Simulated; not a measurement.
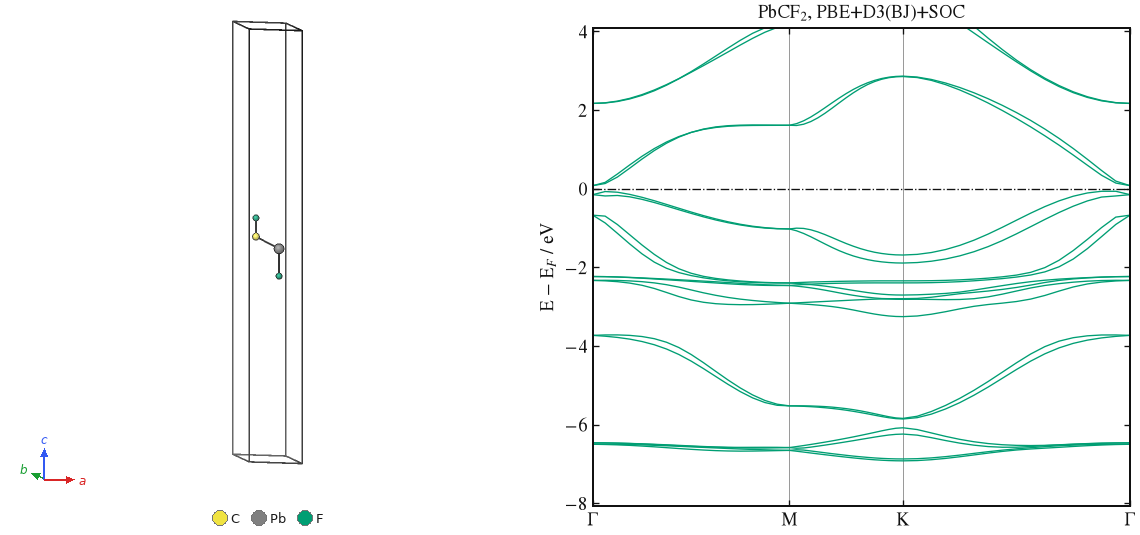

Band structure, beside the structure. Energies are counted from the Fermi level.

The material is PbCF₂ (slab), 4 atoms in the cell, chair type; a = 3.97 Å, b = 3.97 Å, c = 32.00 Å, α = 90.00°, β = 90.00°, γ = 120.00°.

Computed with an electronic-structure code: DFT PBE+D3(BJ), spin-orbit coupling, plane waves, PAW, 12×12×1 k mesh, 420 eV cutoff, Gaussian smearing of 0.1 eV.

**Read off the fundamental gap and say whether it is direct.**

A semiconductor. The gap along this path is 0.14 eV and indirect, from the valence-band top between K and Γ to the conduction-band bottom at Γ; the smallest direct gap is 0.20 eV, between Γ and M. It is not wide against the smearing used.

**What are the direct gaps at Γ, M and K?**

The direct gaps are 0.23 eV at Γ, 2.64 eV at M and 4.54 eV at K.

**How much do the top valence band and the lowest conduction band disperse along the path?**

The top valence band spans 1.6 eV and the lowest conduction band 2.8 eV.

Timing: the PBE+D3(BJ) single point with spin-orbit coupling behind this (4 atoms in its input) took 2.1 min (wall time) on one thread (processor not recorded). The program was a development build.
